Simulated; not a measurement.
**Molecular dynamics of MoCl3F3 (part 1 of 2)**

The run: molecular dynamics of MoCl3F3. Method and program: RHF/def2-SVP.

One setting was made poor on purpose. It belongs to a series of runs on one base structure; here: dynamics from the start.

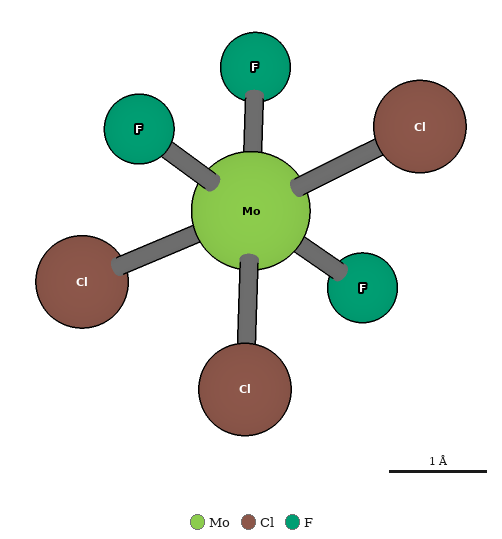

Figure 1. The input geometry (ball-and-stick view, seen at a tilt). Sticks mark near contacts. Bond lengths as drawn: Cl–Mo 2.26 to 2.28 Å and F–Mo 1.80 to 1.82 Å.

Input file:
```yaml
crystal:
  periodic: [false, false, false]
  atoms:
    - { symbol: Mo, position_ang: [0.0, -0.046262, 0.0] }
    - { symbol: Cl, position_ang: [0.0, 0.037321, 2.276514] }
    - { symbol: F, position_ang: [1.800311, -0.015971, 0.0] }
    - { symbol: F, position_ang: [0.0, 1.769426, 0.0] }
    - { symbol: F, position_ang: [-1.800311, -0.015971, 0.0] }
    - { symbol: Cl, position_ang: [0.0, -2.305865, 0.0] }
    - { symbol: Cl, position_ang: [0.0, 0.037321, -2.276514] }
basis:
  gaussian: { orbitals: def2-SVP }
hamiltonian:
  xc: hf
md:
  timestep: 12.0
  n_steps: 40
  ensemble: nvt_nose_hoover
  temperature: 1000.0
  initial_velocities: maxwell_boltzmann
  seed: 654112
  nose_hoover: { tau: 20.0, chain_length: 1 }
```

Launched with:
```bash
dft run input.yaml --threads 4 --pin off --max-ram 5120MiB --backend cpu --events-out ev --progress --plain --runs-dir out
```

Output:
```
Engine: dft, aarch64-unknown-linux-gnu
Functional definition: HF
  exchange = exact_x
  correlation = 0
1299 factors; integrals over basis functions are off by at most 3.9e-4 eV
mean field evaluation 1: about -47435.1808 eV, gradient 7.6e1 eV
mean field evaluation 2: about -47435.4486 eV, gradient 7.6e1 eV
mean field evaluation 4: about -47447.9613 eV, gradient 1.2e1 eV
mean field evaluation 8: about -47448.2748 eV, gradient 7.8e-1 eV
mean field evaluation 16: about -47434.6059 eV, gradient 5.3e1 eV
mean field evaluation 32: about -47441.5163 eV, gradient 1.1e1 eV
mean field evaluation 64: about -47441.9065 eV, gradient 2.4e1 eV
mean field -47448.27883964 eV, -1743.6920857581 hartree, gradient 2.2e-5 eV, S^2 0.000000; 0 other end points of the search recorded, 0 dependent functions left out
the calculation of the forces begins
reference -47448.27883964 eV, -1743.6920857581 hartree; 46, 46 occupied and 81, 81 virtual orbitals, 1299 factors
md step     0: t =     0.00 fs  T =  1000.0 K  F+E_penalty+E_count = -47448.27883964 eV  E_kin = 0.646300 eV  conserved = -47447.63253964 eV  (121 SCF iters)
these checks for a lower state are left out or cut short: starts, cluster_reference, orbital_swaps, neighbouring_geometries, increment
1299 factors; integrals over basis functions are off by at most 3.4e-4 eV
mean field evaluation 96: about -47447.3813 eV, gradient 2.0e-2 eV
mean field -47447.38130235 eV, -1743.6591018711 hartree, gradient 1.1e-5 eV, S^2 0.000000; 0 other end points of the search recorded, 0 dependent functions left out
[... from here on the field's lines of each further geometry are left out, up to the last ...]
md step     1: t =    12.00 fs  T =   581.4 K  F+E_penalty+E_count = -47447.38130235 eV  E_kin = 0.375760 eV  conserved = -47447.02004440 eV  (54 SCF iters)
md step     2: t =    24.00 fs  T =  1187.5 K  F+E_penalty+E_count = -47447.01685556 eV  E_kin = 0.767513 eV  conserved = -47446.40968241 eV  (58 SCF iters)
md step     3: t =    36.00 fs  T =   864.4 K  F+E_penalty+E_count = -47445.70776657 eV  E_kin = 0.558636 eV  conserved = -47445.44864971 eV  (58 SCF iters)
md step     4: t =    48.00 fs  T =  3610.0 K  F+E_penalty+E_count = -47445.63851887 eV  E_kin = 2.333174 eV  conserved = -47443.27045250 eV  (66 SCF iters)
md step     5: t =    60.00 fs  T =   365.1 K  F+E_penalty+E_count = -47444.19150774 eV  E_kin = 0.235966 eV  conserved = -47442.60342479 eV  (56 SCF iters)
md step     6: t =    72.00 fs  T =  2098.1 K  F+E_penalty+E_count = -47444.84027363 eV  E_kin = 1.356003 eV  conserved = -47440.43454359 eV  (65 SCF iters)
md step     7: t =    84.00 fs  T =   770.6 K  F+E_penalty+E_count = -47446.66718226 eV  E_kin = 0.498015 eV  conserved = -47441.32567194 eV  (58 SCF iters)
md step     8: t =    96.00 fs  T =   716.8 K  F+E_penalty+E_count = -47447.25186809 eV  E_kin = 0.463249 eV  conserved = -47440.80301816 eV  (58 SCF iters)
md step     9: t =   108.00 fs  T =   367.8 K  F+E_penalty+E_count = -47447.25435292 eV  E_kin = 0.237708 eV  conserved = -47440.39666008 eV  (55 SCF iters)
md step    10: t =   120.00 fs  T =   324.8 K  F+E_penalty+E_count = -47447.69466811 eV  E_kin = 0.209927 eV  conserved = -47440.53366178 eV  (52 SCF iters)
md step    11: t =   132.00 fs  T =   188.6 K  F+E_penalty+E_count = -47448.09795944 eV  E_kin = 0.121868 eV  conserved = -47440.87277497 eV  (55 SCF iters)
md step    12: t =   144.00 fs  T =   109.7 K  F+E_penalty+E_count = -47448.13836534 eV  E_kin = 0.070878 eV  conserved = -47440.92654083 eV  (49 SCF iters)
md step    13: t =   156.00 fs  T =   103.1 K  F+E_penalty+E_count = -47448.03607453 eV  E_kin = 0.066606 eV  conserved = -47440.84415364 eV  (49 SCF iters)
md step    14: t =   168.00 fs  T =   338.6 K  F+E_penalty+E_count = -47448.09247538 eV  E_kin = 0.218859 eV  conserved = -47440.86584568 eV  (52 SCF iters)
md step    15: t =   180.00 fs  T =  1003.0 K  F+E_penalty+E_count = -47446.88736237 eV  E_kin = 0.648208 eV  conserved = -47439.75246415 eV  (52 SCF iters)
md step    16: t =   192.00 fs  T =  5804.9 K  F+E_penalty+E_count = -47444.62016302 eV  E_kin = 3.751684 eV  conserved = -47435.89930472 eV  (70 SCF iters)
md step    17: t =   204.00 fs  T =   441.5 K  F+E_penalty+E_count = -47443.38397691 eV  E_kin = 0.285334 eV  conserved = -47436.20669314 eV  (65 SCF iters)
md step    18: t =   216.00 fs  T =   710.9 K  F+E_penalty+E_count = -47444.56023926 eV  E_kin = 0.459433 eV  conserved = -47436.62577033 eV  (60 SCF iters)
md step    19: t =   228.00 fs  T =  1358.1 K  F+E_penalty+E_count = -47445.68125523 eV  E_kin = 0.877742 eV  conserved = -47436.25931663 eV  (52 SCF iters)
md step    20: t =   240.00 fs  T =  1326.8 K  F+E_penalty+E_count = -47447.63429336 eV  E_kin = 0.857527 eV  conserved = -47436.57396812 eV  (55 SCF iters)
md step    21: t =   252.00 fs  T =   414.0 K  F+E_penalty+E_count = -47446.99797159 eV  E_kin = 0.267537 eV  conserved = -47435.61144626 eV  (54 SCF iters)
md step    22: t =   264.00 fs  T =   748.0 K  F+E_penalty+E_count = -47446.19241471 eV  E_kin = 0.483421 eV  conserved = -47433.89584306 eV  (65 SCF iters)
md step    23: t =   276.00 fs  T =   543.4 K  F+E_penalty+E_count = -47446.28208570 eV  E_kin = 0.351219 eV  conserved = -47433.54408511 eV  (61 SCF iters)
md step    24: t =   288.00 fs  T =  1009.4 K  F+E_penalty+E_count = -47447.70953052 eV  E_kin = 0.652353 eV  conserved = -47434.01967195 eV  (57 SCF iters)
md step    25: t =   300.00 fs  T =   454.7 K  F+E_penalty+E_count = -47447.15657555 eV  E_kin = 0.293855 eV  conserved = -47433.34395262 eV  (52 SCF iters)
md step    26: t =   312.00 fs  T =  1136.7 K  F+E_penalty+E_count = -47446.65950227 eV  E_kin = 0.734637 eV  conserved = -47431.94147319 eV  (58 SCF iters)
md step    27: t =   324.00 fs  T =   291.7 K  F+E_penalty+E_count = -47446.26327170 eV  E_kin = 0.188533 eV  conserved = -47431.75272845 eV  (61 SCF iters)
md step    28: t =   336.00 fs  T =  1639.5 K  F+E_penalty+E_count = -47447.87637785 eV  E_kin = 1.059603 eV  conserved = -47432.14967934 eV  (58 SCF iters)
md step    29: t =   348.00 fs  T =  1725.5 K  F+E_penalty+E_count = -47445.20806166 eV  E_kin = 1.115187 eV  conserved = -47428.31512076 eV  (52 SCF iters)
md step    30: t =   360.00 fs  T =  2993.8 K  F+E_penalty+E_count = -47444.06472029 eV  E_kin = 1.934905 eV  conserved = -47420.31546424 eV  (73 SCF iters)
md step    31: t =   372.00 fs  T =    49.1 K  F+E_penalty+E_count = -47444.05126082 eV  E_kin = 0.031702 eV  conserved = -47420.43711591 eV  (57 SCF iters)
md step    32: t =   384.00 fs  T =   305.1 K  F+E_penalty+E_count = -47444.89472880 eV  E_kin = 0.197188 eV  conserved = -47420.43132099 eV  (54 SCF iters)
md step    33: t =   396.00 fs  T =   555.5 K  F+E_penalty+E_count = -47446.15027332 eV  E_kin = 0.359002 eV  conserved = -47420.40630447 eV  (53 SCF iters)
md step    34: t =   408.00 fs  T =   656.5 K  F+E_penalty+E_count = -47447.64796136 eV  E_kin = 0.424301 eV  conserved = -47420.55714473 eV  (53 SCF iters)
md step    35: t =   420.00 fs  T =   126.8 K  F+E_penalty+E_count = -47448.09705218 eV  E_kin = 0.081968 eV  conserved = -47420.90090886 eV  (55 SCF iters)
md step    36: t =   432.00 fs  T =    55.6 K  F+E_penalty+E_count = -47448.24488786 eV  E_kin = 0.035961 eV  conserved = -47421.00716401 eV  (51 SCF iters)
md step    37: t =   444.00 fs  T =    19.5 K  F+E_penalty+E_count = -47448.23304323 eV  E_kin = 0.012610 eV  conserved = -47420.99713777 eV  (53 SCF iters)
md step    38: t =   456.00 fs  T =    29.3 K  F+E_penalty+E_count = -47448.25263698 eV  E_kin = 0.018960 eV  conserved = -47421.00722047 eV  (50 SCF iters)
md step    39: t =   468.00 fs  T =    49.4 K  F+E_penalty+E_count = -47448.24929804 eV  E_kin = 0.031916 eV  conserved = -47421.00221439 eV  (51 SCF iters)
the calculation of the forces begins
reference -47448.22174236 eV, -1743.6899874719 hartree; 46, 46 occupied and 81, 81 virtual orbitals, 1299 factors
1299 factors; integrals over basis functions are off by at most 4.5e-4 eV
mean field evaluation 512: about -47442.4977 eV, gradient 1.4e1 eV
mean field evaluation 544: about -47441.7198 eV, gradient 1.1e1 eV
mean field evaluation 576: about -47448.2118 eV, gradient 1.8e0 eV
mean field -47448.22174236 eV, -1743.6899874719 hartree, gradient 1.2e-5 eV, S^2 0.000000; 1 other end points of the search recorded, 0 dependent functions left out
the calculation of the forces begins
reference -47448.22174236 eV, -1743.6899874719 hartree; 46, 46 occupied and 81, 81 virtual orbitals, 1299 factors
md step    40: t =   480.00 fs  T =   122.5 K  F+E_penalty+E_count = -47448.22174236 eV  E_kin = 0.079160 eV  conserved = -47420.98487997 eV  (155 SCF iters)
```

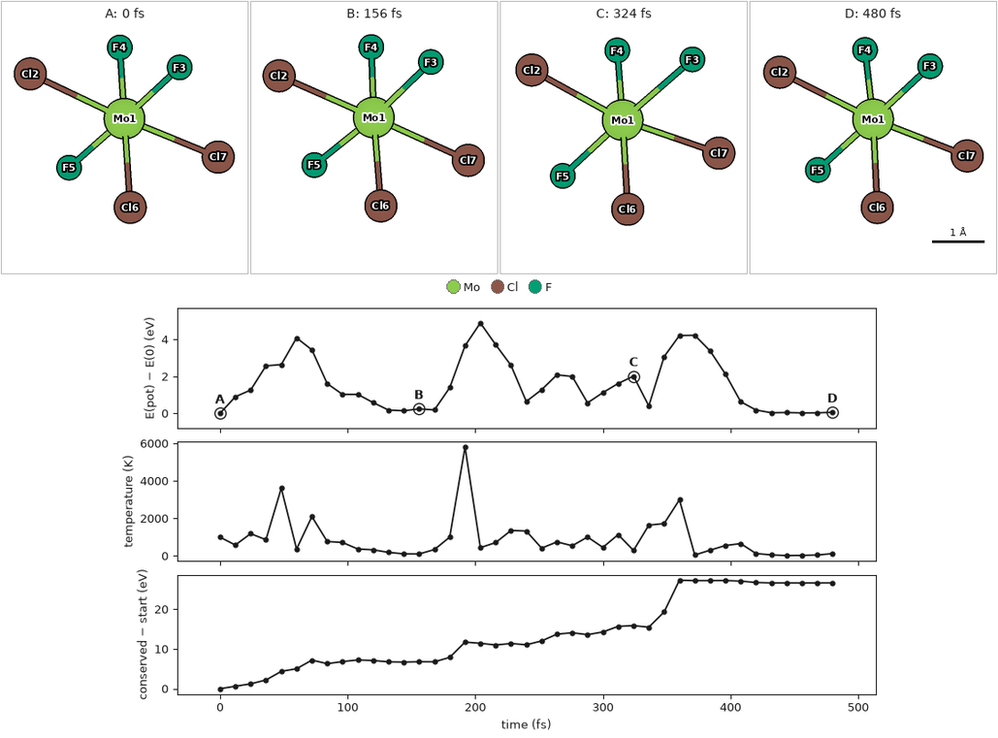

Figure 2. Frames of the molecular dynamics (ball-and-stick, seen at a tilt) above the curves, on which the letters mark them. The trajectory kept here has 41 frames over 480 fs. The temperature starts at 1000 K, ranges from 20 to 5805 K and averages 679 K over the second half. The potential energy ends 0.057 eV above its first value. The conserved quantity stays within 27 eV. After an unweighted best fit of the last frame on the first, the root-mean-square displacement is 0.05 Å.

```
Total energy: -47448.22174236 eV, -1743.6899874719 hartree
Atom 0 at     0.002985    -0.059718    -0.001229 Å, force     0.992349     1.084997     0.005033 eV/Å
Atom 1 at     0.039317     0.060449     2.275679 Å, force     0.053250     0.016139    -0.111423 eV/Å
Atom 2 at     1.850134    -0.021226    -0.014205 Å, force    -1.384702    -0.023954     0.010236 eV/Å
Atom 3 at    -0.088238     1.779856     0.002225 Å, force     0.147279    -0.712323    -0.003892 eV/Å
Atom 4 at    -1.796858    -0.062898     0.000400 Å, force     0.013827     0.037556     0.010022 eV/Å
Atom 5 at    -0.045654    -2.285562     0.010524 Å, force     0.115312    -0.419412    -0.000480 eV/Å
Atom 6 at     0.016993     0.052686    -2.276672 Å, force     0.062684     0.016997     0.090504 eV/Å
Dipole moment:    -0.042487    -0.355439    -0.002954 e Å
```

Trajectory as extended XYZ (Å, eV, eV/Å), 41 frames, from step=0 to step=40:
```
7
Properties=species:S:1:pos:R:3:forces:R:3 step=0 time_fs=0.0 energy=-47448.27884 temperature=1000.0
Mo    0.0000   -0.0463    0.0000    0.0000   0.0043   0.0000
Cl    0.0000    0.0373    2.2765    0.0000   0.0016   0.0013
F     1.8003   -0.0160    0.0000    0.0017  -0.0058   0.0000
F     0.0000    1.7694    0.0000    0.0000   0.0043   0.0000
F    -1.8003   -0.0160    0.0000   -0.0017  -0.0058   0.0000
Cl    0.0000   -2.3059    0.0000    0.0000  -0.0001   0.0000
Cl    0.0000    0.0373   -2.2765    0.0000   0.0016  -0.0013
7
Properties=species:S:1:pos:R:3:forces:R:3 step=1 time_fs=12.0 energy=-47447.38130 temperature=581.4
Mo    0.0057    0.0122   -0.0159    2.2023  -8.0599   0.7999
Cl   -0.0589    0.0412    2.3013    0.4687  -0.2216  -0.5303
F     1.9408    0.0185   -0.0702   -3.1587   0.0448   0.3926
F    -0.0267    1.6695    0.0232    0.0477   6.6243   0.0220
F    -1.8045   -0.0084    0.0891    0.4750   0.0332  -0.4759
Cl   -0.0238   -2.3968   -0.0323    0.1180   1.5465   0.1620
Cl    0.0086   -0.0029   -2.2484   -0.1530   0.0327  -0.3702
7
Properties=species:S:1:pos:R:3:forces:R:3 step=2 time_fs=24.0 energy=-47447.01686 temperature=1187.5
Mo    0.0450   -0.0460   -0.0211   -1.1134   2.5639   1.7335
Cl   -0.1033    0.0364    2.3065    0.8163  -0.1753  -1.1417
F     1.8522    0.0591   -0.1161   -1.0693  -0.0862   0.6703
F    -0.0518    2.0653    0.0500    0.3405  -4.5044  -0.3814
F    -1.7729    0.0024    0.1491    1.1455   0.0264  -0.9206
Cl   -0.0447   -2.4320   -0.0606    0.2714   1.8532   0.2634
Cl    0.0117   -0.0449   -2.2332   -0.3910   0.3224  -0.2234
7
Properties=species:S:1:pos:R:3:forces:R:3 step=3 time_fs=36.0 energy=-47445.70777 temperature=864.4
Mo    0.0722   -0.0723   -0.0002   -8.3372   1.5563   1.2510
Cl   -0.1196    0.0236    2.2646    1.0271  -0.1118   0.1477
F     1.6686    0.0983   -0.1158   10.3087   1.2746   0.1225
F    -0.0538    2.1621    0.0505    0.4663  -4.4692  -0.3116
F    -1.6479    0.0166    0.1452   -3.4753   0.5132  -0.7723
Cl   -0.0571   -2.3943   -0.0817    0.4272   0.7980   0.3747
Cl   -0.0012   -0.0791   -2.2252   -0.4169   0.4390  -0.8120
7
Properties=species:S:1:pos:R:3:forces:R:3 step=4 time_fs=48.0 energy=-47445.63852 temperature=3610.0
Mo   -0.0251   -0.0779    0.0423    4.6071   4.2932  -2.0185
Cl   -0.0950    0.0047    2.2240    0.7252  -0.1675   0.7675
F     2.2616    0.2408   -0.1059   -5.1530  -1.0555   0.6046
F    -0.0198    1.9243    0.0270    0.0439  -3.8197  -0.1821
F    -1.7773    0.0722    0.0811   -0.6941  -0.0285  -0.3914
Cl   -0.0531   -2.3192   -0.0896    0.3500   0.3400   0.4537
Cl   -0.0328   -0.0990   -2.2500    0.1208   0.4380   0.7662
7
Properties=species:S:1:pos:R:3:forces:R:3 step=5 time_fs=60.0 energy=-47444.19151 temperature=365.1
Mo   -0.0352   -0.0295    0.0466    1.2507 -12.8131  -1.5029
Cl   -0.0546   -0.0136    2.2216    0.3689  -0.2869   1.4544
F     2.3477    0.2726   -0.0622   -4.8389  -0.8069   0.3922
F     0.0059    1.5285   -0.0001    0.7826  14.8791  -0.8379
F    -1.9077    0.1081    0.0136    1.8756  -0.3124   0.1160
Cl   -0.0389   -2.2570   -0.0801    0.3267  -0.9893   0.3133
Cl   -0.0503   -0.0981   -2.2417    0.2344   0.3295   0.0649
7
Properties=species:S:1:pos:R:3:forces:R:3 step=6 time_fs=72.0 energy=-47444.84027 temperature=2098.1
Mo   -0.0266   -0.1452    0.0324    2.3560   8.0924  -1.0297
Cl   -0.0226   -0.0317    2.2637    0.1717   0.1900  -0.5205
F     2.1236    0.2444   -0.0177   -5.1492  -1.4857   0.2111
F     0.0627    2.1495   -0.0607   -0.4005  -4.8110   0.2346
F    -1.8711    0.1094   -0.0150    2.4850  -0.4452   0.2896
Cl   -0.0218   -2.2542   -0.0658    0.2683  -1.9826   0.2412
Cl   -0.0524   -0.0879   -2.2354    0.2687   0.4421   0.5737
7
Properties=species:S:1:pos:R:3:forces:R:3 step=7 time_fs=84.0 energy=-47446.66718 temperature=770.6
Mo    0.0010   -0.1102    0.0159    1.8009   4.5912  -0.1537
Cl   -0.0047   -0.0339    2.2667   -0.0358   0.1420  -0.0004
F     1.7651    0.1559    0.0116    0.1452  -0.2197  -0.0037
F     0.0655    2.1572   -0.0736   -0.3419  -4.4762   0.2435
F    -1.7277    0.0870   -0.0118   -1.8680   0.4136   0.2351
Cl   -0.0073   -2.3079   -0.0533    0.1360  -0.7667   0.2357
Cl   -0.0459   -0.0714   -2.2170    0.1635   0.3158  -0.5565
7
Properties=species:S:1:pos:R:3:forces:R:3 step=8 time_fs=96.0 energy=-47447.25187 temperature=716.8
Mo    0.0283   -0.0530    0.0087   -8.4053   1.7491  -0.0644
Cl    0.0007   -0.0309    2.2677   -0.1053  -0.0016   0.2748
F     1.6464    0.1140    0.0217    8.7400   0.7409   0.0404
F     0.0495    1.9388   -0.0661   -0.1521  -3.0321   0.2044
F    -1.7696    0.0995    0.0009   -0.2281   0.1226   0.1958
Cl    0.0013   -2.3471   -0.0426    0.0956   0.3662   0.1582
Cl   -0.0392   -0.0572   -2.2252    0.0553   0.0549  -0.8092
7
Properties=species:S:1:pos:R:3:forces:R:3 step=9 time_fs=108.0 energy=-47447.25435 temperature=367.8
Mo   -0.0449   -0.0147    0.0053    5.0145  -3.2068   0.3054
Cl   -0.0002   -0.0298    2.2754    0.0876  -0.0864  -0.3107
F     2.0399    0.1357    0.0274   -4.4067  -0.5219  -0.0719
F     0.0361    1.7068   -0.0531    0.2050   2.9310  -0.0299
F    -1.7964    0.1103    0.0154   -1.1586  -0.1057   0.1130
Cl    0.0071   -2.3517   -0.0345    0.0650   1.0698   0.0865
Cl   -0.0353   -0.0506   -2.2499    0.1933  -0.0800  -0.0924
7
Properties=species:S:1:pos:R:3:forces:R:3 step=10 time_fs=120.0 energy=-47447.69467 temperature=324.8
Mo   -0.0245   -0.0314    0.0071    2.1062  -0.0481  -0.0010
Cl    0.0019   -0.0318    2.2701    0.0293  -0.0319  -0.3005
F     1.9788    0.1177    0.0261   -3.9960  -0.5350  -0.0614
F     0.0410    1.7602   -0.0491   -0.0459   0.1779   0.0296
F    -1.8686    0.1094    0.0276    1.7803  -0.2717   0.0146
Cl    0.0114   -2.3237   -0.0285    0.0457   0.7257   0.0551
Cl   -0.0282   -0.0499   -2.2632    0.0804  -0.0170   0.2637
7
Properties=species:S:1:pos:R:3:forces:R:3 step=11 time_fs=132.0 energy=-47448.09796 temperature=188.6
Mo    0.0101   -0.0410    0.0080   -3.6641   0.8575  -0.2898
Cl    0.0039   -0.0338    2.2581   -0.0725   0.0345   0.5449
F     1.7206    0.0778    0.0219    3.5311   0.0686   0.0017
F     0.0411    1.7992   -0.0452   -0.1547  -0.4808   0.0341
F    -1.8073    0.0936    0.0350    0.4301  -0.0812  -0.0003
Cl    0.0151   -2.2866   -0.0236   -0.0240  -0.4404   0.0217
Cl   -0.0219   -0.0501   -2.2624   -0.0460   0.0418  -0.3123
```

Timing: the run behind this (7 atoms in its input) took 79 s of wall time on 4 threads of Arm Neoverse V1, with a peak memory of 0.44 GiB. The host was shared, so the time is rough. The program was a development build.
